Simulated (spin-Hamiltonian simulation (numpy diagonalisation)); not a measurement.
# Pb³⁺: resonance fields against angle

Each point is a computed resonance of Pb³⁺ (an ion with a single 6s electron) at 94 GHz for one direction of the field in the xy plane. Spin S = 1/2; g = 2.0081, 2.0047 and 2.0056 along x, y and z. Nuclei are left out.

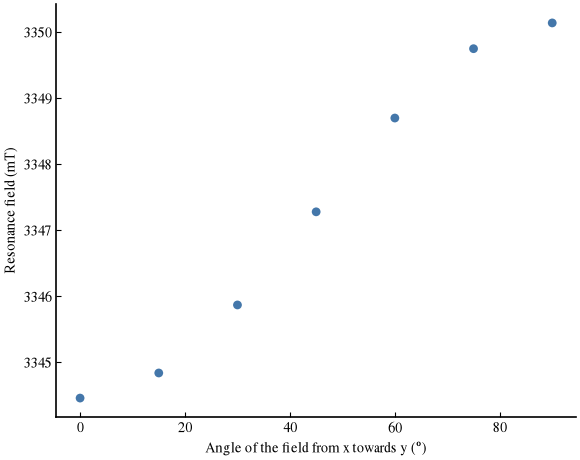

A spin 1/2 has one line at each angle. It sits at 3344.5 mT with the field along x and at 3350.1 mT along y, which gives g = 2.008 and 2.005 by hν = g μ_B B. In between g follows g² = gx² cos²θ + gy² sin²θ.
